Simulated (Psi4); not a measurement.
**MP3/def2-SVP run of C2H3AlF2 (SMILES C=[CH][Al]([F])[F])**

What is the energy change on altering one bond length of C2H3AlF2 at MP3/def2-SVP? 

Program for the calculation: Psi4 1.11.

**1. The system as given**

C2H3AlF2: 8 atoms, total charge 0, spin state singlet. SMILES: `C=[CH][Al]([F])[F]`. Geometry: relaxed at PBE0-D4/def2-TZVP.

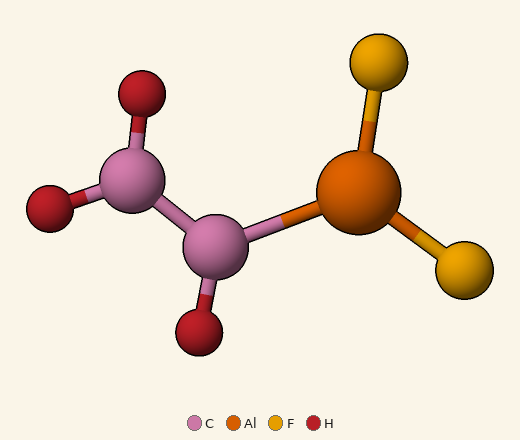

Viewed from a chosen angle; carbon pink, aluminium orange, fluorine amber, hydrogen red.

**2. The energy at MP3/def2-SVP**

The input, calc.dat:

```
memory 2200 mb

molecule {
  C      0.84149504     0.00245664     2.50161944
  C     -0.43123550    -1.07601006     0.60962565
  Al    -0.53025715     0.47507715    -2.66054541
  F     -2.06074634    -0.75948093    -5.06030862
  F      0.96300443     3.15546468    -3.13751228
  H      1.85438825     1.77388591     2.26464779
  H      0.93465854    -0.82921182     4.37962927
  H     -1.39726350    -2.85008494     0.99796437
  units au
  symmetry c1
  no_reorient
  no_com
}

set basis def2-SVP
set puream true
set e_convergence 1e-09
set d_convergence 1e-08
set scf_type pk
set num_frozen_docc 9
set mp_type conv

energy_value, wavefunction = energy("mp3", return_wfn=True)
```

Run with:

```bash
$ psi4 -i calc.dat -o calc.out -n 1
```

calc.out, cut to the lines that bear on the results:

```text
[...]
  Running in c1 symmetry.
[...]
  Nuclear repulsion =  202.225490676850569
[...]
  Multiplicity = 1
[...]
  Nalpha       = 23
  Nbeta        = 23
[...]
    Number of basis functions: 89
[...]
   @RHF iter   1:  -517.98458663873282   -1.38545e+00   6.31198e-03 ADIIS/DIIS
[...]
   @RHF iter  12:  -518.12080047375503   -1.36424e-12   4.54378e-09 DIIS
[...]
    Orbital Energies [Eh]
    ---------------------
    Doubly Occupied:
       1A    -58.492368     2A    -26.249765     3A    -26.249710
       4A    -11.266772     5A    -11.232073     6A     -4.925299
       7A     -3.245350     8A     -3.244507     9A     -3.242072
      10A     -1.520246    11A     -1.511499    12A     -1.035062
      13A     -0.782139    14A     -0.694765    15A     -0.661170
      16A     -0.650751    17A     -0.634548    18A     -0.633267
      19A     -0.620698    20A     -0.611833    21A     -0.580193
      22A     -0.458190    23A     -0.400231
[...]
  @RHF Final Energy:  -518.12080047375503
   => Energetics <=
    Nuclear Repulsion Energy =            202.2254906768505691
    One-Electron Energy =               -1122.8075679446344566
    Two-Electron Energy =                 402.4612767940288904
    Total Energy =                       -518.1208004737550255
[...]
 Multipole Moments:
 ------------------------------------------------------------------------------------
     Multipole            Electronic (a.u.)      Nuclear  (a.u.)        Total (a.u.)
 ------------------------------------------------------------------------------------
 L = 1.  Multiply by 2.5417464519 to convert [e a0] to [Debye]
 Dipole X            :         13.0195321          -12.9196796            0.0998525
 Dipole Y            :        -19.7211776           19.3931253           -0.3280523
 Dipole Z            :         82.9942768          -82.0577665            0.9365103
 Magnitude           :                                                    0.9973166
[...]
	SCS-MP2 Total Energy (a.u.)        :  -518.79555701614584
	SOS-MP2 Total Energy (a.u.)        :  -518.78725696231845
[...]
	SOS-PI-MP2 Total Energy (a.u.)     :  -518.83852284605405
[...]
	MP2 Total Energy (a.u.)            :  -518.81215712380094
[...]
	SCS-MP3 Total Energy (a.u.)        :  -518.79986033209559
[...]
	MP3 Total Energy (a.u.)            :  -518.82937038759985
[...]
```

It took 6.9 s on 1 thread of Intel Xeon Platinum 8488C (Sapphire Rapids), shared host; peak memory 0.56 GiB.

**3. The distorted shape**

The input, job.json:

```json
{
 "schema_name": "qcschema_input",
 "schema_version": 1,
 "molecule": {
  "schema_name": "qcschema_molecule",
  "schema_version": 2,
  "symbols": ["C", "C", "Al", "F", "F", "H", "H", "H"],
  "geometry": [0.33506545, -0.88322964, 2.62010149, -0.9376651, -1.96169634, 0.7281077, -1.03668674, -0.41060914, -2.54206336, -2.56717593, -1.64516722, -4.94182657, 0.45657484, 2.26977839, -3.01903024, 1.85438825, 1.77388591, 2.26464779, 0.42822895, -1.71489811, 4.49811131, -1.90369309, -3.73577123, 1.11644641],
  "molecular_charge": 0,
  "molecular_multiplicity": 1,
  "fix_symmetry": "c1"
 },
 "driver": "energy",
 "model": {
  "method": "mp3",
  "basis": "def2-SVP"
 },
 "keywords": {
  "reference": "rhf",
  "puream": true,
  "e_convergence": 1e-09,
  "d_convergence": 1e-08,
  "scf_type": "pk",
  "num_frozen_docc": 9,
  "mp_type": "conv"
 }
}
```

Run with:

```bash
$ psi4 --qcschema job.json -n 1 --memory 2200MB
```

stdout, cut to the lines that bear on the results:

```text
[...]
  Running in c1 symmetry.
[...]
  Nuclear repulsion =  200.738402436213477
[...]
  Multiplicity = 1
[...]
  Nalpha       = 23
  Nbeta        = 23
[...]
    Number of basis functions: 89
[...]
   @RHF iter   1:  -517.88772609752857   -1.53031e+00   6.40355e-03 ADIIS/DIIS
[...]
   @RHF iter  12:  -518.03311423690434   -3.63798e-12   7.07516e-09 DIIS
[...]
    Orbital Energies [Eh]
    ---------------------
    Doubly Occupied:
       1A    -58.496485     2A    -26.251942     3A    -26.248836
       4A    -11.312987     5A    -11.239919     6A     -4.928947
       7A     -3.249105     8A     -3.248155     9A     -3.245862
      10A     -1.521103    11A     -1.511817    12A     -1.031793
      13A     -0.758130    14A     -0.692767    15A     -0.661602
      16A     -0.644639    17A     -0.636084    18A     -0.635238
      19A     -0.621061    20A     -0.611606    21A     -0.524810
      22A     -0.426633    23A     -0.407865
[...]
  @RHF Final Energy:  -518.03311423690434
   => Energetics <=
    Nuclear Repulsion Energy =            200.7384024362134767
    One-Electron Energy =               -1119.7282608591619919
    Two-Electron Energy =                 400.9567441860442045
    Total Energy =                       -518.0331142369043391
[...]
 Multipole Moments:
 ------------------------------------------------------------------------------------
     Multipole            Electronic (a.u.)      Nuclear  (a.u.)        Total (a.u.)
 ------------------------------------------------------------------------------------
 L = 1.  Multiply by 2.5417464519 to convert [e a0] to [Debye]
 Dipole X            :         -1.7593927            1.7496279           -0.0097648
 Dipole Y            :          1.4512983           -1.9346653           -0.4833670
 Dipole Z            :         -8.2359591            9.1287157            0.8927566
 Magnitude           :                                                    1.0152603
[...]
	SCS-MP2 Total Energy (a.u.)        :  -518.71772680551896
	SOS-MP2 Total Energy (a.u.)        :  -518.70983862363062
[...]
	SOS-PI-MP2 Total Energy (a.u.)     :  -518.76189434568641
[...]
	MP2 Total Energy (a.u.)            :  -518.73350316929543
[...]
	SCS-MP3 Total Energy (a.u.)        :  -518.72202122736417
[...]
	MP3 Total Energy (a.u.)            :  -518.75068085667635
[...]
```

The result, in JSON:

```text
{
 "driver": "energy",
 "model": {
  "method": "mp3",
  "basis": "def2-SVP"
 },
 "success": true,
 "return_result": -518.7506808566764,
 "properties": {
  "calcinfo_nbasis": 89,
  "calcinfo_nmo": 89,
  "calcinfo_nalpha": 23,
  "calcinfo_nbeta": 23,
  "calcinfo_natom": 8,
  "nuclear_repulsion_energy": 200.73840243621348,
  "return_energy": -518.7506808566764,
  "scf_one_electron_energy": -1119.728260859162,
  "scf_two_electron_energy": 400.9567441860442,
  "scf_dipole_moment": [-0.009764781571394154, -0.4833670267369139, 0.8927566483438856],
  "scf_total_energy": -518.0331142369043,
  "scf_iterations": 12,
  "mp2_same_spin_correlation_energy": -0.17983171183247731,
  "mp2_opposite_spin_correlation_energy": -0.520557220558638,
  "mp2_singles_energy": 0.0,
  "mp2_doubles_energy": -0.7003889323911152,
  "mp2_correlation_energy": -0.7003889323910926,
  "mp2_total_energy": -518.7335031692954
 }
}
```

Wall time 6.9 s (1 thread of Intel Xeon Platinum 8488C (Sapphire Rapids), shared host); peak memory 0.56 GiB.

**4. Results**

Level: MP3/def2-SVP, 9 core orbitals frozen.

| quantity | value |
| --- | --- |
| first shape: total energy | -518.82937 Eh |
| first shape: HOMO energy (Hartree–Fock orbitals) | -10.89 eV |
| first shape: LUMO energy (Hartree–Fock orbitals) | 2.09 eV |
| first shape: HOMO–LUMO gap (Hartree–Fock orbitals) | 12.98 eV |
| first shape: correlation energy (9 core orbitals frozen) | -708.6 mEh |
| distorted shape: total energy | -518.75068 Eh |
| distorted shape: HOMO energy (Hartree–Fock orbitals) | -11.10 eV |
| distorted shape: LUMO energy (Hartree–Fock orbitals) | 2.04 eV |
| distorted shape: HOMO–LUMO gap (Hartree–Fock orbitals) | 13.14 eV |
| distorted shape: correlation energy (9 core orbitals frozen) | -717.6 mEh |
| energy change with the C1–H6 bond stretched from 1.087 to 1.631 Å | 2.141 eV |

What this shows: With the C1–H6 bond stretched from 1.087 to 1.631 Å the energy rises by 2.14 eV (207 kJ/mol). The first shape isn't relaxed at this level, so the change isn't measured from a minimum.
